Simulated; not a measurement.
# F2GeH4Si: what the fields show

```yaml
atoms:
  - { symbol: F, position_ang: [1.5625, -0.9310, 1.4550] }
  - { symbol: Ge, position_ang: [1.1409, -0.0391, 0.0275] }
  - { symbol: F, position_ang: [1.6666, 1.5784, 0.3719] }
  - { symbol: Si, position_ang: [-1.2373, -0.0272, -0.1735] }
  - { symbol: H, position_ang: [2.0609, -0.5588, -1.0884] }
  - { symbol: H, position_ang: [-1.6958, -1.4238, -0.3761] }
  - { symbol: H, position_ang: [-1.6028, 0.8055, -1.3459] }
  - { symbol: H, position_ang: [-1.8028, 0.5390, 1.0737] }
```

Geometry: PBE0-D4/def2-TZVP.

Theory: RKS PBE0-D4/def2-TZVPP.

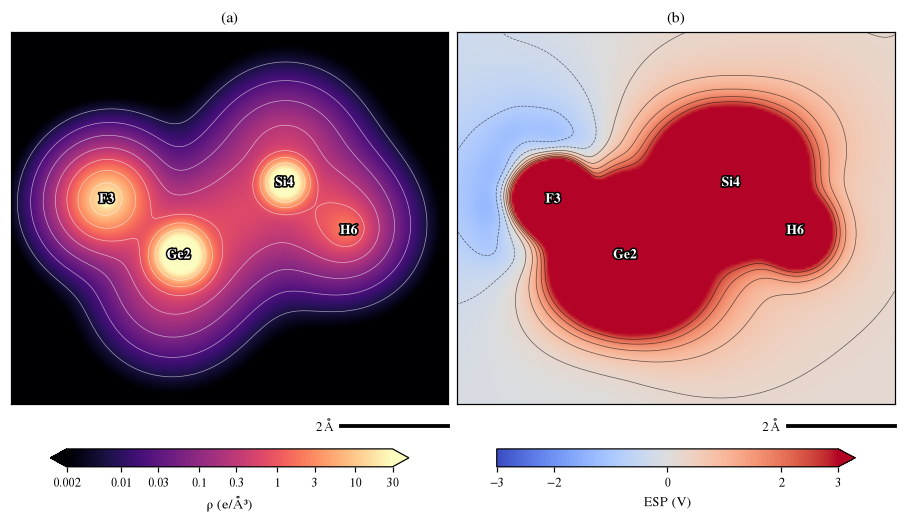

Figure 1. (a) electron density; (b) electrostatic potential on the plane of atoms Ge2, Si4 and H6.

Q: What do the fields say about this system?

A: Atoms in the plane: Ge, F, Si and H.
Ge–F (1.74 Å): the density is about 0.97 e/Å³ at the midpoint.
Si–Ge (2.39 Å): ρ is about 0.62 e/Å³ halfway.
Si–H (1.48 Å): ρ at the midpoint is about 0.81 e/Å³.
In this plane, outside the dense part of the molecule, the potential is most negative (−1.3 V) near F3.

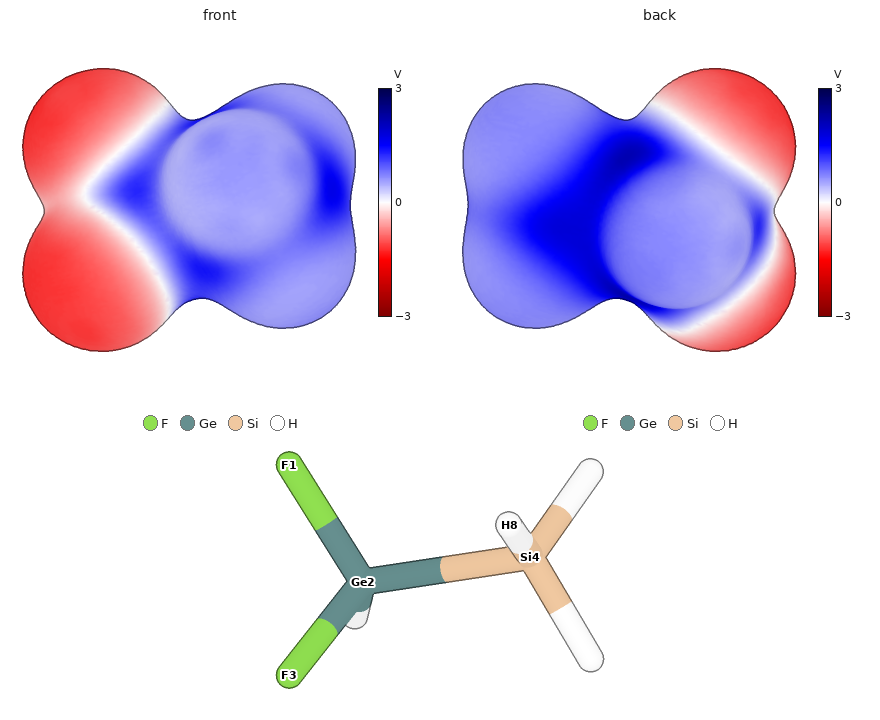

Figure 2. The molecular electrostatic potential painted on the density surface at 0.002 e/bohr³, seen from the front and from behind; the colour scale runs from red (negative) to blue (positive). The bare structure is drawn below in the same view.

Q: Which sites attract a positive test charge, and which a negative one?

A: A positive charge is drawn to the negative regions and a negative charge to the positive ones. The most negative region (about −1.2 V) lies over F1 and F3, the most positive (about +2.0 V) over Ge2.

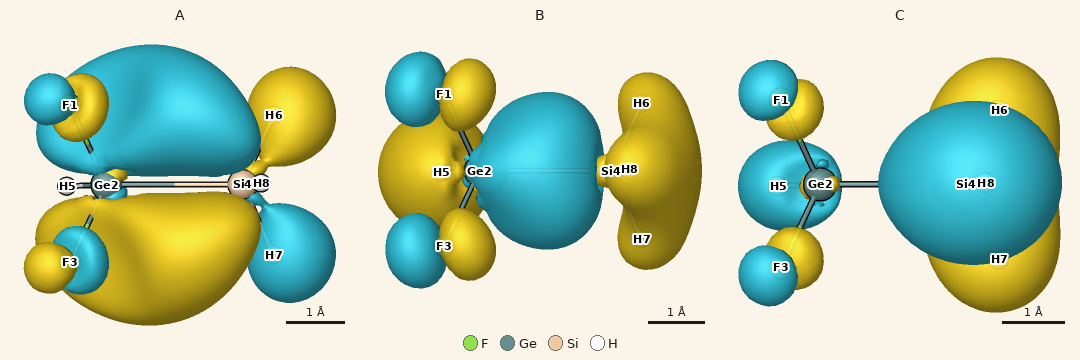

Figure 3. Three frontier orbitals at ±0.08 Å⁻³ᐟ² (yellow and cyan are the two phases), in no order.

Q: Order the three orbitals by energy and name them.

A: C is the HOMO−1 (−10.55 eV). Its weight (Hirshfeld) is mainly on Si4 (about 40 %), H8 (about 30 %), H6 (about 10 %) and H7 (about 10 %). B is the HOMO (−8.80 eV). It lies mainly on Ge2 (about 30 %), Si4 (about 30 %), H5 (about 15 %), F1 (about 10 %) and F3 (about 10 %). A is the LUMO (−0.62 eV). It lies mainly on Ge2 (about 45 %), Si4 (about 25 %), F1 (about 5 %) and F3 (about 5 %).

Q: What is the HOMO–LUMO gap?

A: 8.18 eV between the orbital energies.

Time and hardware: the PBE0-D4/def2-TZVPP single point behind this (8 atoms in its input) needed 2.1 s of wall time on 4 threads of Arm Neoverse V1. Command: `dft run in.yaml --threads 4 --pin off --events-out ev --progress --plain --max-ram 10444MiB`. The host was shared with other jobs. The program was a development build.
